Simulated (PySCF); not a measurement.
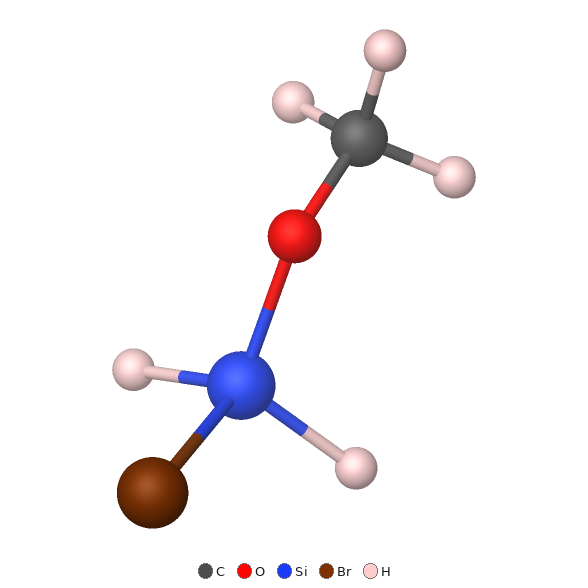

The geometry was computed by an optimisation with PBE0-D3(BJ)/def2-SVP. No frequency run is at hand to confirm it as a minimum. Method: mPW1PW91/pcSseg-2, gas phase (PySCF 2.14.0).

Predict the main results.

The species is CH₅BrOSi (`CO[SiH2]Br`).
- dipole moment: 2.43 D
- HOMO energy (Kohn–Sham orbital): −8.37 eV
- LUMO energy (Kohn–Sham orbital): −0.10 eV
- HOMO–LUMO gap: 8.27 eV

The mPW1PW91/pcSseg-2 NMR shielding run behind this (9 atoms in its input) took 38 s of wall time on one thread (processor not recorded).
